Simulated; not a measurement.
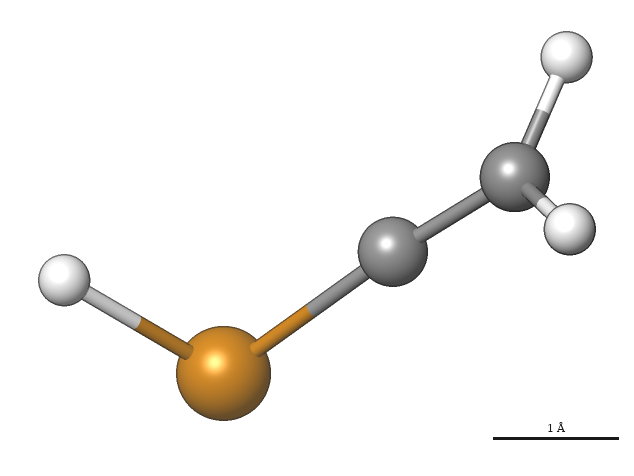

Ball-and-stick drawing of a structure. Every bond is drawn as one stick, whatever its order. Colours: carbon grey, tellurium orange, hydrogen white.

State: charge +1, singlet. The computed structure is the end point of a PBE-D4/def2-SVP optimisation. No frequency run is at hand to confirm it as a minimum.

**What is the molecular formula?**

C2H3Te(+), 6 atoms: 2 carbon, 3 hydrogen and 1 tellurium.

**Count the bonded pairs by element.**

2 C–H, 1 C–C, 1 Te–H, 1 C–Te. Sticks follow a distance rule.

Cost: the calculation behind this (6 atoms in its input) took 14 s of wall time on 2 threads of Intel Xeon Platinum 8488C. The host was shared with other jobs. The program was a development build.
